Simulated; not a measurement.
**What a change does: single-point calculation on C₆H₃B**

System: C₆H₃B, SMILES C#CB(C#C)C#C.
Method of run 1: RKS wB97M-V/def2-SVP.

The geometry comes from this level: PBE0-D4/def2-TZVP. Text and figures count atoms from 1; the logs count them from 0 in places.

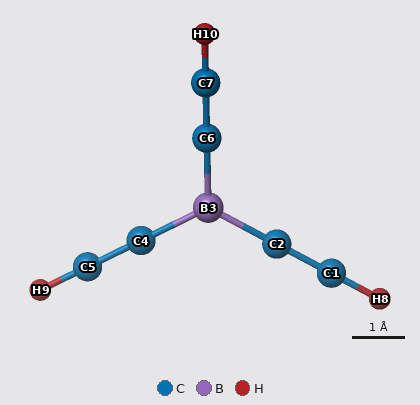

Figure 1. The structure as given in the input (ball-and-stick view, seen at an oblique angle; atoms are numbered from 1 in the order of the input).

**Input file, run 1**
```yaml
crystal:
  periodic: [false, false, false]
  atoms:
    - {symbol: C, position_ang: [0.128752, -2.602743, 0.802223]}
    - {symbol: C, position_ang: [0.074888, -1.450539, 0.446364]}
    - {symbol: B, position_ang: [0.007908, -0.005407, 0.000095]}
    - {symbol: C, position_ang: [-1.278843, 0.776731, 0.156887]}
    - {symbol: C, position_ang: [-2.304537, 1.400758, 0.282000]}
    - {symbol: C, position_ang: [1.228027, 0.657844, -0.602784]}
    - {symbol: C, position_ang: [2.200917, 1.186711, -1.083296]}
    - {symbol: H, position_ang: [0.176227, -3.619994, 1.116536]}
    - {symbol: H, position_ang: [-3.210118, 1.951710, 0.392536]}
    - {symbol: H, position_ang: [3.059880, 1.653730, -1.507462]}
basis:
  gaussian: {orbitals: def2-SVP}
hamiltonian: {xc: {name: wB97M-V}}
output: {orbitals: {seedname: orbitals}}
```

Hardware: 4 CPU threads, shared host.

**Output (run 1)**
```
Functional definition: wB97M-V
  parameter omega = 0.3/bohr
  parameter cx = 0.15
  parameter cx01 = 1.007
  parameter cx10 = 0.259
  parameter css00 = 0.443
  parameter css04 = -1.437
  parameter css10 = -4.535
  parameter css20 = -3.390
  parameter css43 = 4.278
  parameter cos00 = 1.000
  parameter cos10 = 1.358
  parameter cos20 = 2.924
  parameter cos21 = -8.812
  parameter cos60 = -1.390
  parameter cos61 = 9.142
  parameter b = 6.0
  parameter c = 0.01
  gx(w, u) = 1 - cx + cx01*u + cx10*w
  gss(w, u) = css00 + css04*u^4 + css10*w + css20*w^2 + css43*w^4*u^3
  gos(w, u) = cos00 + cos10*w + (cos20 + cos21*u)*w^2 + (cos60 + cos61*u)*w^6
  exchange = spin_sum(e_x_unif_sr(omega)*gx(b97_w, b97_u_x)) + cx*exact_x_sr(omega) + exact_x_lr(omega)
  correlation = spin_sum(e_c_pw_mod_same_spin*gss(b97_w, b97_u_same))
      + integral(e_c_pw_mod_opposite_spin*gos(b97_w_opposite, b97_u_opposite)) + vv10(b, c)
1276 factors; their error is unknown
286 factors; integrals over basis functions are off by at most 9.9e-6 eV
mean field evaluation 1: about -6929.7982 eV, gradient 3.9e1 eV
mean field evaluation 2: about -6932.6052 eV, gradient 2.4e1 eV
mean field evaluation 4: about -6934.0193 eV, gradient 2.6e0 eV
mean field evaluation 8: about -6934.0390 eV, gradient 7.3e-2 eV
mean field evaluation 16: about -6934.0333 eV, gradient 7.1e-5 eV
mean field -6934.03325440 eV, -254.8210220426 hartree, gradient 7.1e-5 eV, S^2 0.000000; 0 other end points of the search recorded, 0 dependent functions left out
reference -6934.03329927 eV, -254.8210236916 hartree; 22, 22 occupied and 91, 91 virtual orbitals, 1276 factors
Total energy: -6934.03329927 eV, -254.8210236916 hartree
```

Run 2 used a changed input.

**The two runs side by side**

| quantity | run 1 | run 2 |
| --- | --- | --- |
| outcome | converged | converged |
| total energy (hartree) | −254.821024 | −255.125875 |
| HOMO (eV) | −10.25 | −10.33 |
| LUMO (eV) | −0.78 | −0.93 |
| basis functions | 113 | 489 |
| wall time (shared host) | 1.6 s | 8 s |

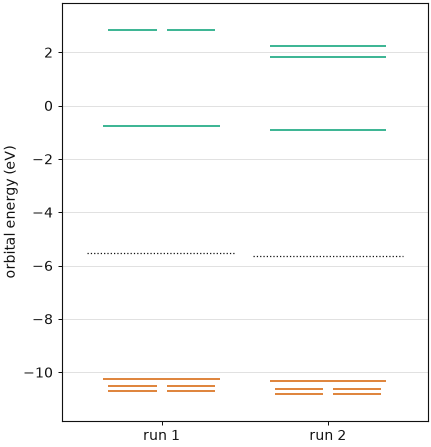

Figure 2. The five highest filled and three lowest empty orbital energies of the two runs; the dotted lines part filled from empty levels. The HOMO–LUMO gap is 9.47 eV in run 1 and 9.40 eV in run 2.

What was changed in the input?

The change (lines with − go, lines with + come):
```diff
-  gaussian: {orbitals: def2-SVP}
+  gaussian: {orbitals: "def2-QZVPP.json"}
```

The total energy of run 2 is 191.3 kcal/mol lower, which measures the change of settings and not a stability. The HOMO goes from −10.25 to −10.33 eV. The LUMO goes from −0.78 to −0.93 eV. The basis functions go from 113 to 489.

**Output (run 2)**
```
Functional definition: wB97M-V
  parameter omega = 0.3/bohr
  parameter cx = 0.15
  parameter cx01 = 1.007
  parameter cx10 = 0.259
  parameter css00 = 0.443
  parameter css04 = -1.437
  parameter css10 = -4.535
  parameter css20 = -3.390
  parameter css43 = 4.278
  parameter cos00 = 1.000
  parameter cos10 = 1.358
  parameter cos20 = 2.924
  parameter cos21 = -8.812
  parameter cos60 = -1.390
  parameter cos61 = 9.142
  parameter b = 6.0
  parameter c = 0.01
  gx(w, u) = 1 - cx + cx01*u + cx10*w
  gss(w, u) = css00 + css04*u^4 + css10*w + css20*w^2 + css43*w^4*u^3
  gos(w, u) = cos00 + cos10*w + (cos20 + cos21*u)*w^2 + (cos60 + cos61*u)*w^6
  exchange = spin_sum(e_x_unif_sr(omega)*gx(b97_w, b97_u_x)) + cx*exact_x_sr(omega) + exact_x_lr(omega)
  correlation = spin_sum(e_c_pw_mod_same_spin*gss(b97_w, b97_u_same))
      + integral(e_c_pw_mod_opposite_spin*gos(b97_w_opposite, b97_u_opposite)) + vv10(b, c)
1393 factors; their error is unknown
374 factors; integrals over basis functions are off by at most 1.3e-5 eV
mean field evaluation 1: about -6935.6672 eV, gradient 5.5e1 eV
mean field evaluation 2: about -6939.3783 eV, gradient 3.6e1 eV
mean field evaluation 4: about -6942.2980 eV, gradient 3.4e0 eV
mean field evaluation 8: about -6942.3302 eV, gradient 1.0e-1 eV
mean field evaluation 16: about -6942.3287 eV, gradient 2.2e-4 eV
mean field -6942.32866897 eV, -255.1258729053 hartree, gradient 1.4e-5 eV, S^2 0.000000; 0 other end points of the search recorded, 0 dependent functions left out
reference -6942.32873349 eV, -255.1258752765 hartree; 22, 22 occupied and 467, 467 virtual orbitals, 1393 factors
Total energy: -6942.32873349 eV, -255.1258752765 hartree
```
